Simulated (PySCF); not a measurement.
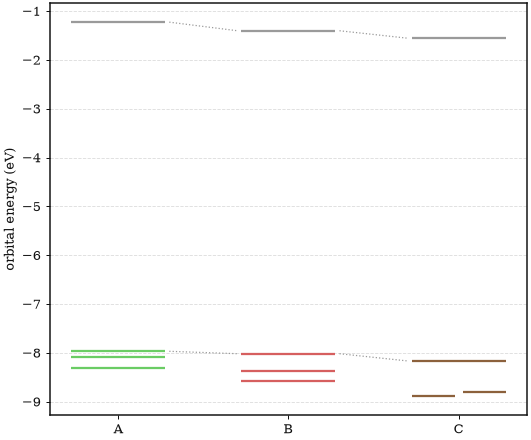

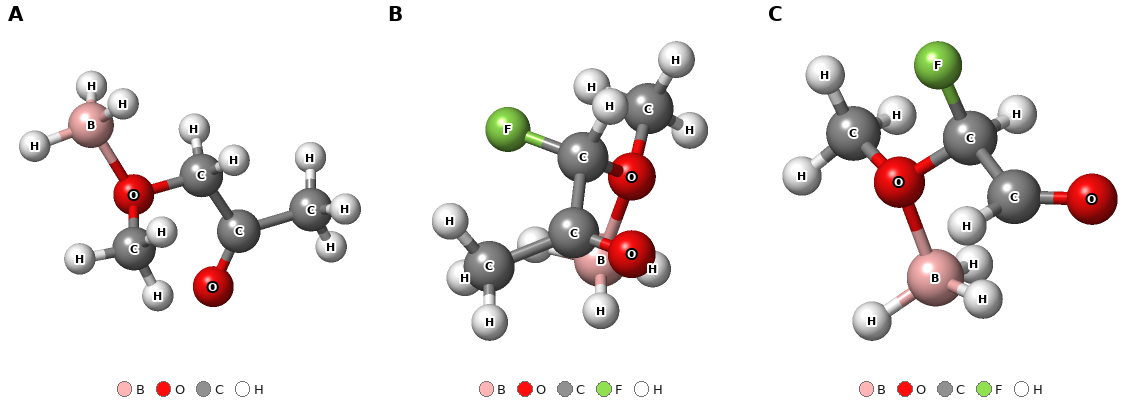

Related molecules: A is C₄H₁₁BO₂, SMILES [BH3-][O+](C)CC(C)=O; B is C₄H₁₀BFO₂, SMILES [BH3-][O+](C)[C@@H](F)C(C)=O; C is C₃H₈BFO₂, SMILES [BH3-][O+](C)[C@@H](F)C=O. Frontier orbital energies, PBE0/def2-SVPD, PySCF 2.14.0, at a GFN2-xTB geometry (no frequency check); drawn are at most three filled levels and, in grey, the LUMO with any level within 0.03 eV of it; dotted lines join the HOMOs and the LUMOs.

Question: What does the change do to the frontier levels?

Answer: From A to B the HOMO hardly moves and the LUMO falls by 0.18 eV, so the separation goes from 6.74 to 6.61 eV. From A to C the HOMO falls by 0.20 eV and the LUMO falls by 0.33 eV, so the separation goes from 6.74 to 6.61 eV.

Caveats, for all or some of the runs: one conformer of a flexible molecule; the tight-binding geometry is rougher than a DFT one and adds to the error.

Run times: 3 timed runs behind this (TDDFT PBE0/def2-SVPD; inputs of 15 to 18 atoms) needed 42 to 72 s of wall time each, on one thread of Arm Neoverse V1. The hosts were shared, so the times are rough.
